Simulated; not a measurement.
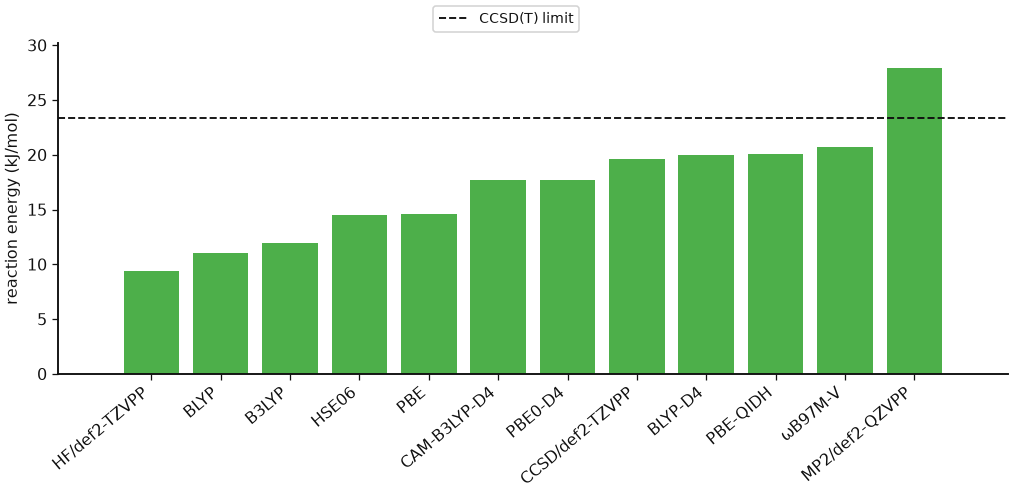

Electronic reaction energy of C₄H₉Br (CC(C)(C)Br) → C₄H₉Br (CCCCBr) (SMILES in brackets) at several levels (functionals in def2-TZVPP unless a basis is named), isolated molecules at PBE0-D4 triple-zeta geometries, minima by their frequencies, no zero-point or thermal terms. The line is frozen-core CCSD(T) at the basis limit (MP2 extrapolated from triple and quadruple zeta, plus CCSD(T) less MP2 in a smaller set). PBE-QIDH holds a correlation term that converges slowly with the basis, so part of the distance to the limit is basis error. No dispersion term is added to BLYP, B3LYP, HSE06, PBE and PBE-QIDH. The distance of CCSD/def2-TZVPP and MP2/def2-QZVPP to the limit includes basis error.

> Which level comes closest to the line (CCSD(T) limit), and which misses most?

Closest ωB97M-V (20.7 kJ/mol), against 23.4 kJ/mol; farthest HF/def2-TZVPP (9.4 kJ/mol).

> What do zero-point energy and temperature add?

Zero-point change 3.5 kJ/mol; at 298.15 K and 1 bar the CCSD(T) limit plus thermal terms gives an enthalpy of reaction of 26.8 and a free energy of 21.0 kJ/mol (harmonic PBE0-D4 modes, ideal gas).

Known limits of this run: no scalar relativity up to krypton; outer-core shells are correlated without core-valence functions, which makes the correlated values less sure; one conformer of each flexible molecule.
